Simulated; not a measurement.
# Li2CdNiC6N6: what a guessed cell relaxes into, part 2 of 3

Where does this trial cell of Li2CdNiC6N6 go when cell and atoms are let free?

DFT PBE, scalar-relativistic, plane waves, PAW. Earlier steps stand in the parts before.

## Step 3: Rough relaxation on the coarse mesh

File input.yaml:

```yaml
crystal:
  lattice:
    - [0.0, 5.1845, 5.1845]
    - [5.1845, 0.0, 5.1845]
    - [5.1845, 5.1845, 0.0]
  atoms:
    - { symbol: Li, position: [0.25, 0.25, 0.25] }
    - { symbol: Li, position: [0.75, 0.75, 0.75] }
    - { symbol: Cd, position: [0.5, 0.5, 0.5] }
    - { symbol: Ni, position: [0.0, 0.0, 0.0], spin: 2.0 }
    - { symbol: C, position: [0.815122, 0.184878, 0.184878] }
    - { symbol: C, position: [0.184878, 0.815122, 0.184878] }
    - { symbol: C, position: [0.184878, 0.184878, 0.815122] }
    - { symbol: C, position: [0.184878, 0.815122, 0.815122] }
    - { symbol: C, position: [0.815122, 0.184878, 0.815122] }
    - { symbol: C, position: [0.815122, 0.815122, 0.184878] }
    - { symbol: "N", position: [0.70228566, 0.29771434, 0.29771434] }
    - { symbol: "N", position: [0.29771434, 0.70228566, 0.29771434] }
    - { symbol: "N", position: [0.29771434, 0.29771434, 0.70228566] }
    - { symbol: "N", position: [0.29771434, 0.70228566, 0.70228566] }
    - { symbol: "N", position: [0.70228566, 0.29771434, 0.70228566] }
    - { symbol: "N", position: [0.70228566, 0.70228566, 0.29771434] }
basis:
  ecutwfc: 420
kpoints:
  mp_grid: { grid: [4, 4, 4] }
hamiltonian:
  xc: pbe
scf:
  occupations: { method: gaussian, width: 0.1 }
  lower_state_search: "off"
output:
  forces: true
  stress: true
  eigenvalues: true
  populations: true
magnetization:
  spin_polarized: true
relax:
  adjacent_minimum: "off"
  f_tol: 0.04
  max_steps: 70
  cell: { stress_tol: 0.4 }
```

Run with:

```console
dft run input.yaml --threads 1 --pin off --max-ram 2560MiB --backend cpu --events-out ev --progress --plain --runs-dir out
```

Output:

```text
Warning: RAYON_NUM_THREADS=1 ignored (pool sized by the plan → 1); use --threads N
Engine: dft, x86_64-unknown-linux-gnu
Pseudopotentials: kind: paw
Pseudopotential: Li, paw, valence charge 3, recommended cutoff 420 eV (normal), Li.paw
Pseudopotential: Cd, paw, valence charge 20, recommended cutoff 420 eV (normal), Cd.paw
Pseudopotential: Ni, paw, valence charge 18, recommended cutoff 420 eV (normal), Ni.paw
Pseudopotential: C, paw, valence charge 4, recommended cutoff 420 eV (normal), C.paw
Pseudopotential: N, paw, valence charge 5, recommended cutoff 420 eV (normal), N.paw
Functional definition: PBE
  parameter kappa = 0.804
  parameter beta = 0.06672455060314922
  exchange = pbe_x(kappa = kappa, mu = beta*pi^2/3)
  correlation = pbe_c(beta = beta)
Crystal: 16 atoms, lattice volume = 278.709 Å³
Basis set: ecut = 420 eV, 5577 PW (Γ), exchange–correlation on 100×100×100 points (8 copies of the dense FFT grid, shifted against one another)
Bands: 66, of which v1, the nominal top of the filled ones, is band 49 counted from 1 (48 counted from 0)
Symmetry: 48 space group operations
Space group: Fm-3m (ITA 225), of the structure as read, at distance tolerance 6.5e-5 Å
Magnetic group: BNS 225.116 (UNI 1618), of the structure as read, at distance tolerance 6.5e-5 Å
k-points: 8 of 64
Non-local potential: Li, projectors of the file, l = 0: 3, l = 1: 2, l = 2: 1
Non-local potential: Cd, projectors of the file, l = 0: 3, l = 1: 2, l = 2: 2, l = 3: 1
Non-local potential: Ni, projectors of the file, l = 0: 3, l = 1: 2, l = 2: 3, l = 3: 1
Non-local potential: C, projectors of the file, l = 0: 2, l = 1: 2, l = 2: 1
Non-local potential: N, projectors of the file, l = 0: 2, l = 1: 2, l = 2: 1
PAW form: soft (Blöchl's): semilocal exchange-correlation on the pseudo side does not see the compensation charge
PAW one-centre angular grid: Li, 110 points (default); XC on 64 Gauss nodes
PAW one-centre angular grid: Cd, 590 points (default); XC on 64 Gauss nodes
PAW one-centre angular grid: Ni, 590 points (default); XC on 64 Gauss nodes
PAW one-centre angular grid: C, 110 points (default); XC on 64 Gauss nodes
PAW one-centre angular grid: N, 110 points (default); XC on 64 Gauss nodes
Starting moments: Σ|m| = 2 μB on 1 of 16 sites
Initial wavefunctions: pseudopotential atomic-orbital guess
Functional: x = pbe(κ = 0.804, μ = 0.2195149727645171), c = pbe(β = 0.06672455060314922)
SCF iter   1: F=—  HF=-18318.858889 eV  |F-HF|=—  |Δ(HF+E_count)|=         —  Δρ=8.94e-2 (↑5.32e-2 ↓8.94e-2)  dr2=5.27e1  dr2_m=2.64e0  M=1.975 μB ∫|m|=1.995 μB  β_m=0.30  ethr=3.10e-3  ⟨swp⟩=6.1  Hψ=4743  notcnv=0
preconditioner: auto → Resta (q_TF=auto, 2.292 Å⁻¹)  ε∞=3.4  [insulator: Δε(μ)=0.200 eV  Ē_g=12.594 eV  σ=0.100 eV  W_gap=0.84  n_scr=58 (ndim 8)  ℏωp=19.6 eV  f_vac=0.074  D(μ)=0.75/eV (n_scr^D=0)  ε∞_Penn≈3.4]
spin=Collinear: Resta preconditioning applied to the charge; magnetization (m = ρ↑ − ρ↓) channel mixes plain (no charge-response kernel on spin).
SCF iter   2: F=—  HF=-18309.958729 eV  |F-HF|=—  |Δ(HF+E_count)|=    8.90e0  Δρ=4.67e-2 (↑4.67e-2 ↓4.01e-2)  dr2=1.54e1  dr2_m=2.71e-1  M=2.000 μB ∫|m|=2.268 μB  β_m=0.30  ethr=3.10e-3  ⟨swp⟩=3.5  Hψ=2356  notcnv=0  defer=141
SCF iter   3: F=—  HF=-18307.154638 eV  |F-HF|=—  |Δ(HF+E_count)|=    2.80e0  Δρ=3.78e-2 (↑2.16e-2 ↓3.78e-2)  dr2=8.94e0  dr2_m=8.53e-1  M=2.000 μB ∫|m|=2.181 μB  β_m=0.30  ethr=3.10e-3  ⟨swp⟩=3.0  Hψ=2166  notcnv=0  defer=183
SCF iter   4: F=—  HF=-18304.799677 eV  |F-HF|=—  |Δ(HF+E_count)|=    2.35e0  Δρ=2.43e-2 (↑2.43e-2 ↓8.70e-3)  dr2=1.53e0  dr2_m=3.62e-1  M=1.919 μB ∫|m|=2.241 μB  β_m=0.30  ethr=3.10e-3  ⟨swp⟩=3.1  Hψ=2003  notcnv=0  defer=182
Mixer restart at iter 4: flushing history
spin-set hold released at iteration 4 (the charge has settled, or the pull on large starting moments outlasts its swing): the magnetisation degrees of freedom join the quasi-Newton model from the next iteration; the mixer history was flushed
SCF iter   5: F=—  HF=-18304.808370 eV  |F-HF|=—  |Δ(HF+E_count)|=   8.69e-3  Δρ=2.09e-2 (↑6.51e-3 ↓2.09e-2)  dr2=1.04e0  dr2_m=3.75e-1  M=1.999 μB ∫|m|=2.265 μB  β_m=0.31  ethr=1.56e-3  ⟨swp⟩=2.2  Hψ=1868  notcnv=0  defer=178
SCF iter   6: F=—  HF=-18304.750701 eV  |F-HF|=—  |Δ(HF+E_count)|=   5.77e-2  Δρ=1.36e-2 (↑1.36e-2 ↓4.49e-3)  dr2=5.53e-1  dr2_m=1.12e-1  M=1.956 μB ∫|m|=2.274 μB  β_m=0.17  ethr=1.06e-3  ⟨swp⟩=2.8  Hψ=1411  notcnv=0  defer=175
SCF iter   7: F=—  HF=-18304.734757 eV  |F-HF|=—  |Δ(HF+E_count)|=   1.59e-2  Δρ=5.74e-3 (↑5.74e-3 ↓4.18e-3)  dr2=1.11e-1  dr2_m=5.19e-2  M=1.973 μB ∫|m|=2.285 μB  β_m=0.41  ethr=5.64e-4  ⟨swp⟩=2.1  Hψ=1266  notcnv=0  defer=169
SCF iter   8: F=—  HF=-18304.756107 eV  |F-HF|=—  |Δ(HF+E_count)|=   2.13e-2  Δρ=8.05e-4 (↑6.30e-4 ↓8.05e-4)  dr2=1.20e-2  dr2_m=2.38e-4  M=1.971 μB ∫|m|=2.306 μB  β_m=0.45  ethr=1.13e-4  ⟨swp⟩=2.0  Hψ=1551  notcnv=0  defer=169
SCF iter   9: F=—  HF=-18304.759513 eV  |F-HF|=—  |Δ(HF+E_count)|=   3.41e-3  Δρ=5.39e-4 (↑5.39e-4 ↓4.05e-4)  dr2=3.69e-3  dr2_m=1.15e-4  M=1.971 μB ∫|m|=2.313 μB  β_m=0.64  ethr=1.22e-5  ⟨swp⟩=2.2  Hψ=1367  notcnv=0  defer=169
SCF iter  10: F=—  HF=-18304.761905 eV  |F-HF|=—  |Δ(HF+E_count)|=   2.39e-3  Δρ=4.01e-4 (↑4.01e-4 ↓2.57e-4)  dr2=1.14e-3  dr2_m=2.90e-5  M=1.972 μB ∫|m|=2.318 μB  β_m=0.71  ethr=3.76e-6  ⟨swp⟩=2.0  Hψ=1331  notcnv=0  defer=169
SCF iter  11: F=—  HF=-18304.762255 eV  |F-HF|=—  |Δ(HF+E_count)|=   3.50e-4  Δρ=2.10e-4 (↑5.28e-5 ↓2.10e-4)  dr2=1.49e-4  dr2_m=2.28e-5  M=1.972 μB ∫|m|=2.321 μB  β_m=0.82  ethr=1.17e-6  ⟨swp⟩=2.0  Hψ=1343  notcnv=0  defer=169
SCF iter  12: F=—  HF=-18304.762331 eV  |F-HF|=—  |Δ(HF+E_count)|=   7.63e-5  Δρ=1.61e-4 (↑7.43e-5 ↓1.61e-4)  dr2=1.17e-4  dr2_m=5.30e-6  M=1.973 μB ∫|m|=2.322 μB  β_m=0.91  ethr=1.52e-7  ⟨swp⟩=2.2  Hψ=1350  notcnv=0  defer=169
SCF iter  13: F=—  HF=-18304.762318 eV  |F-HF|=—  |Δ(HF+E_count)|=   1.28e-5  Δρ=1.37e-5 (↑1.37e-5 ↓5.97e-6)  dr2=1.06e-6  dr2_m=6.08e-8  M=1.973 μB ∫|m|=2.322 μB  β_m=0.95  ethr=1.19e-7  ⟨swp⟩=2.0  Hψ=989  notcnv=0  defer=169
SCF iter  14: F=—  HF=-18304.762209 eV  |F-HF|=—  |Δ(HF+E_count)|=   1.09e-4  Δρ=8.50e-6 (↑7.17e-6 ↓8.50e-6)  dr2=5.08e-7  dr2_m=2.28e-9  M=1.973 μB ∫|m|=2.322 μB  β_m=0.95  ethr=1.08e-9  ⟨swp⟩=2.1  Hψ=1668  notcnv=0  defer=169
iter 15 did not close the SCF: its close was put off until two iterations running show no level that it waits for move by more than its bar (scf_convergence_deferred on its scf_iter line)
SCF iter  15: F=-18304.762209 eV  HF=-18304.762209 eV  |F-HF|=3.03e-9  |Δ(HF+E_count)|=   1.27e-8  Δρ=1.24e-6 (↑1.24e-6 ↓9.45e-7)  dr2=1.15e-8  dr2_m=1.51e-10  M=1.973 μB ∫|m|=2.322 μB  β_m=0.91  ethr=1.02e-10  ⟨swp⟩=9.9  Hψ=5320  notcnv=0
iter 16 did not close the SCF: its close was put off until two iterations running show no level that it waits for move by more than its bar (scf_convergence_deferred on its scf_iter line)
SCF iter  16: F=-18304.762209 eV  HF=-18304.762209 eV  |F-HF|=6.58e-10  |Δ(HF+E_count)|=   1.05e-8  Δρ=4.26e-7 (↑4.09e-7 ↓4.26e-7)  dr2=1.56e-9  dr2_m=1.22e-11  M=1.973 μB ∫|m|=2.322 μB  β_m=0.88  ethr=1.17e-11  ⟨swp⟩=1.3  Hψ=2786  notcnv=0
SCF iter  17: F=-18304.762209 eV  HF=-18304.762209 eV  |F-HF|=1.46e-11  |Δ(HF+E_count)|=   1.61e-9  Δρ=1.20e-7 (↑1.20e-7 ↓1.02e-7)  dr2=1.37e-10  dr2_m=8.89e-13  M=1.973 μB ∫|m|=2.322 μB  ethr=1.60e-12  ⟨swp⟩=1.0  Hψ=2776  notcnv=0
SCF 1 converged in 17 iterations: F = -18304.762209 eV  dr2 = 1.37e-10
relax step   1: F+E_penalty+E_count = -18304.76220949 eV  Δ(F+E_penalty+E_count) = +0.000e0 eV  max|allowed force component| = 2.111e0 eV/Å  Δτ_max = 0.0000 Å  P = +10.926 GPa  Ω = 278.709 Å³  (17 SCF iters, dr2 threshold 1.00e-7 eV, accepted)
[... from here on, the SCF cycles and remarks between the steps are left out ...]
relax step   2: F+E_penalty+E_count = -18306.47725790 eV  Δ(F+E_penalty+E_count) = -1.715e0 eV  max|allowed force component| = 5.652e-1 eV/Å  Δτ_max = 0.0866 Å  P = +2.534 GPa  Ω = 316.483 Å³  energy of the carried Pulay correction = -7.099e-2 eV  (12 SCF iters, dr2 threshold 1.60e-6 eV, accepted)
relax step   3: F+E_penalty+E_count = -18306.61934781 eV  Δ(F+E_penalty+E_count) = -1.421e-1 eV  max|allowed force component| = 1.345e-1 eV/Å  Δτ_max = 0.0241 Å  P = +0.451 GPa  Ω = 328.940 Å³  energy of the carried Pulay correction = -9.248e-2 eV  (9 SCF iters, dr2 threshold 1.60e-6 eV, accepted)
relax step   4: F+E_penalty+E_count = -18306.62129668 eV  Δ(F+E_penalty+E_count) = -1.949e-3 eV  max|allowed force component| = 1.095e-2 eV/Å  Δτ_max = 0.0057 Å  P = +0.043 GPa  Ω = 331.985 Å³  energy of the carried Pulay correction = -9.760e-2 eV  (7 SCF iters, dr2 threshold 1.13e-6 eV, accepted)
relax step   5: F+E_penalty+E_count = -18306.84951873 eV  Δ(F+E_penalty+E_count) = -2.282e-1 eV  max|allowed force component| = 2.295e-2 eV/Å  Δτ_max = 0.0000 Å  P = +0.910 GPa  Ω = 331.985 Å³  stress off target by 9.10e-1 GPa  SCF on the basis re-selected at this cell (its energy is not comparable with the rows above)  (13 SCF iters)
relax step   6: F+E_penalty+E_count = -18306.85945534 eV  Δ(F+E_penalty+E_count) = -9.937e-3 eV  max|allowed force component| = 1.543e-2 eV/Å  Δτ_max = 0.0042 Å  P = +0.212 GPa  Ω = 337.736 Å³  energy of the carried Pulay correction = -1.018e-2 eV  (10 SCF iters, dr2 threshold 1.60e-6 eV, accepted)
relax step   7: F+E_penalty+E_count = -18306.87061337 eV  Δ(F+E_penalty+E_count) = -1.116e-2 eV  max|allowed force component| = 1.482e-2 eV/Å  Δτ_max = 0.0000 Å  P = +0.220 GPa  Ω = 337.736 Å³  stress off target by 2.20e-1 GPa  SCF on the basis re-selected at this cell (its energy is not comparable with the rows above)  (8 SCF iters)
basis re-selected at this cell: Δ(F+E_penalty+E_count) = -1.116e-2 eV, ΔP = +0.008 GPa vs the last step (what re-selecting the basis moved, of the pressure what is left beyond the Pulay correction that the steps carried, after the strain that the cell walked since its last selection, with what the two solves' SCF thresholds leave and, on support functions, any second-order correction that the steps lacked; it is no measure of the basis error at this ecutwfc). This SCF's stress stands 2.20e-1 GPa from its target on what of the cell is left free (relax.cell.stress_tol is 4.00e-1 GPa) and its largest allowed force component is 1.48e-2 eV/Å (relax.f_tol is 4.00e-2 eV/Å): within both
SCF converged after 8 iterations
Magnetization: 2.0000 μB (50.0000 up, 48.0000 down)
Absolute magnetization: 2.3423 μB (∫|ρ↑−ρ↓|, with the PAW one-centre terms)
Spin contamination: 0.0118 ħ² per cell (⟨S²⟩ above its minimum at these occupations)
Per-site moments (μB) at R_I (Å): [(0.0010036883644736476, 1.6227456963085192), (0.0010036883644738846, 1.6227456963085192), (0.0047704065429295065, 0.955495321326506), (1.3416369211512496, 0.8407451464611079), (0.03911529185475076, 0.4837845343830506), (0.039115291854750656, 0.4837845343830506), (0.03911529185475062, 0.4837845343830506), (0.03911529185475015, 0.4837845343830485), (0.039115291854750066, 0.4837845343830485), (0.03911529185475012, 0.4837845343830489), (-0.00021203136760458892, 0.4837845343830506), (-0.00021203136760468915, 0.4837845343830506), (-0.00021203136760462535, 0.4837845343830506), (-0.00021203136760456382, 0.4837845343830485), (-0.00021203136760462873, 0.4837845343830485), (-0.00021203136760460168, 0.4837845343830489)]
Free energy (F): -18306.870613 eV
Harris-Foulkes:  -18306.870613 eV  (|F-HF|=4.59e-9)
Internal energy: -18306.870613 eV  (E = F + TS)
E sigma→0 (E₀):  -18306.870613 eV
Fermi energy:    2.873970 eV
--- Per-component energies (eV) ---
  E_band       = -1711.452995
  E_kinetic    = 2101.020085
  E_local      = -16691.942074  (includes V_loc(G=0)·N_el)
  E_nonlocal   = 1054.383670
  E_hartree    = 7102.979446
  E_xc         = -911.037238
  E_vxc        = -1144.454346  (∫ρ·V_xc dr)
  E_paw        = -7109.732871  (= ΣΔE_a)
  E_vpaw       = -1236.414878  (= ΣTr[D̂ρ^β])
  E_aug_tail   = 0.001111  (compensation charges beyond the density's cutoff)
  E_ewald      = -3852.542743
  E_smearing   = -0.000000  (= −TS)
  E_closure    = 0.000000  (closes the sum)
  Σ components = -18306.870613   (vs F -18306.870613, Δ=0.00e0)
--- Forces (eV/Å), atoms counted from 1 ---
  atom   1  Li    -0.00000000    -0.00000000    -0.00000000
  atom   2  Li     0.00000000     0.00000000     0.00000000
  atom   3  Cd     0.00000000     0.00000000     0.00000000
  atom   4  Ni    -0.00000000     0.00000000    -0.00000000
  atom   5  C     -0.01481797    -0.00000000    -0.00000000
  atom   6  C     -0.00000000    -0.01481797     0.00000000
  atom   7  C     -0.00000000    -0.00000000    -0.01481797
  atom   8  C      0.01481797     0.00000000     0.00000000
  atom   9  C     -0.00000000     0.01481797     0.00000000
  atom  10  C      0.00000000     0.00000000     0.01481797
  atom  11  N     -0.01416857     0.00000000     0.00000000
  atom  12  N      0.00000000    -0.01416857     0.00000000
  atom  13  N     -0.00000000     0.00000000    -0.01416857
  atom  14  N      0.01416857    -0.00000000    -0.00000000
  atom  15  N     -0.00000000     0.01416857    -0.00000000
  atom  16  N      0.00000000    -0.00000000     0.01416857
  max |Σ_I F_I| component: 1.39e-17 eV/Å
--- Stress (GPa, compression-positive) ---
        0.219903       0.000000      -0.000000
        0.000000       0.219903       0.000000
       -0.000000       0.000000       0.219903
  P = ⅓ Tr σ = 0.2199 GPa (2.199 kbar)
--- Band table (eV; the first three rows and the last of 16) ---
  k-point 0 ↑: bands = ["-102.6198", "-99.4172", "-62.9638", "-62.9638", "-62.9638", "-60.5180", "-60.5180", "-60.5180", "-48.3491", "-48.3491", "-16.0271", "-15.8880", "-15.8880", "-15.8880", "-15.8484", "-15.8484", "-6.9308", "-6.6138", "-6.6138", "-5.5496", "-5.5496", "-5.5496", "-5.0154", "-5.0154", "-5.0154", "-4.7524", "-3.8975", "-3.8975", "-2.8202", "-2.8202", "-2.8202", "-2.5166", "-2.5166", "-2.5166", "-1.9579", "-1.9579", "-1.9579", "-1.7237", "-1.7237", "-1.7237", "-1.5768", "-1.5768", "-1.5579", "-1.5579", "-1.5579", "-0.3433", "-0.3433", "-0.3433", "2.4607", "2.4607", "3.2478", "4.2773", "5.1494", "5.1494", "5.1494", "5.8180", "5.8180", "5.8180", "6.1942", "6.1942", "6.1942", "6.6404", "6.6404", "6.6404", "6.8626", "6.8626"]
[... 3 lines left out ...]
--- Relaxed structure (5 steps of the walk, 5 accepted, 2 SCFs on fresh bases) ---
  F+E_penalty+E_count = -18306.87061337 eV   max|allowed force component| = 1.482e-2 eV/Å   (the final SCF, on the basis selected at the relaxed cell)
  cell:  # Å, volume = 337.7357 Å³
    - [8.82136283195049e-34, 5.52733333859555, 5.52733333859555]
    - [5.52733333859555, 8.502902079894516e-34, 5.52733333859555]
    - [5.52733333859555, 5.52733333859555, 5.85171631902853e-35]
  atoms:
    - { symbol: Li, position: [0.25, 0.25, 0.25] }
    - { symbol: Li, position: [0.75, 0.75, 0.75] }
    - { symbol: Cd, position: [0.5, 0.5, 0.5] }
    - { symbol: Ni, position: [-8.168897167077846e-19, 1.3723747240690858e-19, 2.7316792126708296e-19] }
    - { symbol: C, position: [0.8156280861699567, 0.18437191383004325, 0.18437191383004325] }
    - { symbol: C, position: [0.18437191383004325, 0.8156280861699567, 0.18437191383004325] }
    - { symbol: C, position: [0.18437191383004325, 0.18437191383004325, 0.8156280861699567] }
    - { symbol: C, position: [0.18437191383004348, 0.8156280861699565, 0.8156280861699565] }
    - { symbol: C, position: [0.8156280861699565, 0.18437191383004348, 0.8156280861699565] }
    - { symbol: C, position: [0.8156280861699565, 0.8156280861699565, 0.18437191383004348] }
    - { symbol: N, position: [0.70953614991433, 0.29046385008566994, 0.29046385008567] }
    - { symbol: N, position: [0.29046385008566994, 0.70953614991433, 0.29046385008567] }
    - { symbol: N, position: [0.29046385008566994, 0.29046385008566994, 0.70953614991433] }
    - { symbol: N, position: [0.2904638500856699, 0.7095361499143301, 0.7095361499143302] }
    - { symbol: N, position: [0.7095361499143301, 0.2904638500856699, 0.7095361499143302] }
    - { symbol: N, position: [0.7095361499143301, 0.7095361499143301, 0.2904638500856699] }
--- Löwdin populations: 16 sites ---
  site symbol       q [e]    m [muB]
     0     Li      2.0832    -0.0010
     1     Li      2.0832    -0.0010
     2     Cd     18.5286     0.0147
     3     Ni     17.0227     1.1746
     4      C      4.1794     0.1505
     5      C      4.1794     0.1505
     6      C      4.1794     0.1505
     7      C      4.1794     0.1505
     8      C      4.1794     0.1505
     9      C      4.1794     0.1505
    10      N      5.4023    -0.0235
    11      N      5.4023    -0.0235
    12      N      5.4023    -0.0235
    13      N      5.4023    -0.0235
    14      N      5.4023    -0.0235
    15      N      5.4023    -0.0235
  spilling = 0.008083 (of n_electrons = 98.000000)
```

Wall time 3.5 min (1 thread of Intel Xeon Platinum 8259CL at 2.50GHz (Skylake/Cascade Lake), shared host); peak memory 0.91 GiB.

The steps of the relaxation:

| step | E - E(step 1) (eV/cell) | largest force component (eV/Å) | pressure (GPa) | volume (Å³) |
| --- | --- | --- | --- | --- |
| 1 | 0.0000 | 2.1108 | 10.93 | 278.71 |
| 2 | -1.7150 | 0.5652 | 2.53 | 316.48 |
| 3 | -1.8571 | 0.1345 | 0.45 | 328.94 |
| 4 | -1.8591 | 0.0110 | 0.04 | 331.99 |
| 5 | -2.0873 | 0.0229 | 0.91 | 331.99 |
| 6 | -2.0972 | 0.0154 | 0.21 | 337.74 |
| 7 | -2.1084 | 0.0148 | 0.22 | 337.74 |

Step 1 is the start. Steps 5, 7 each repeat the geometry before them on a plane-wave basis chosen anew, so the energy can jump there without any move.

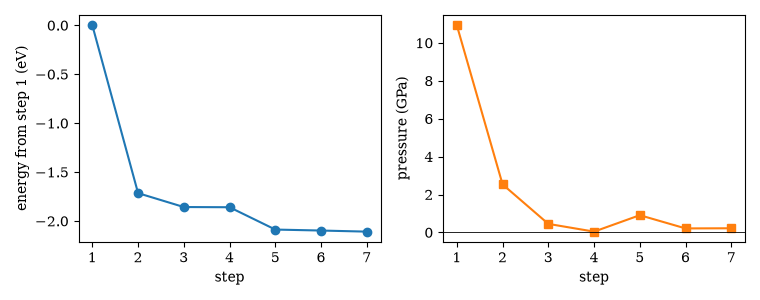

Energy and pressure along the relaxation.

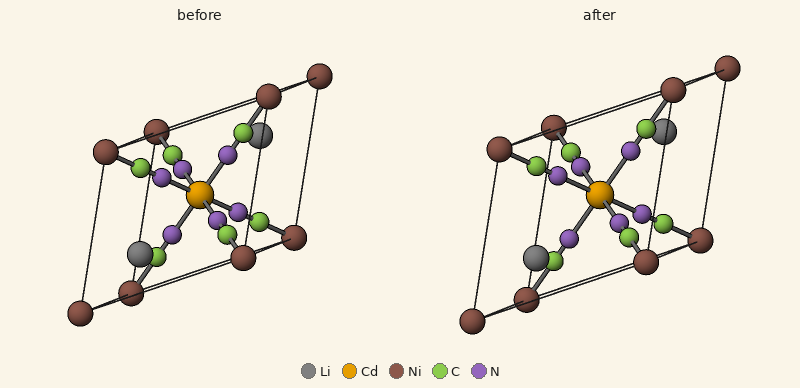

Before and after, at one scale.

|  | before | after | change |
| --- | --- | --- | --- |
| a (Å) | 7.332 | 7.817 | +6.6 % |
| b (Å) | 7.332 | 7.817 | +6.6 % |
| c (Å) | 7.332 | 7.817 | +6.6 % |
| volume (Å³/atom) | 17.42 | 21.11 | +21.2 % |
| shortest distance (Å) | 1.170 | 1.173 | +0.2 % |
| space group (0.01 Å) | Fm-3m | Fm-3m | same |

Forces and stress were held to the start's 48 operations: a distortion of lower symmetry was not tested.

Site by site:

| atom | moment in the atom's sphere (μB) | Löwdin electrons |
| --- | --- | --- |
| Li1 | 0.00 | 2.08 |
| Li2 | 0.00 | 2.08 |
| Cd3 | 0.00 | 18.53 |
| Ni4 | 1.34 | 17.02 |
| C5 | 0.04 | 4.18 |
| C6 | 0.04 | 4.18 |
| C7 | 0.04 | 4.18 |
| C8 | 0.04 | 4.18 |
| C9 | 0.04 | 4.18 |
| C10 | 0.04 | 4.18 |
| N11 | 0.00 | 5.40 |
| N12 | 0.00 | 5.40 |
| N13 | 0.00 | 5.40 |
| N14 | 0.00 | 5.40 |
| N15 | 0.00 | 5.40 |
| N16 | 0.00 | 5.40 |

The Löwdin counts miss 0.79 of the 98 electrons, which the atomic orbitals do not span, so they are no charges.

[end of part 2 of 3]
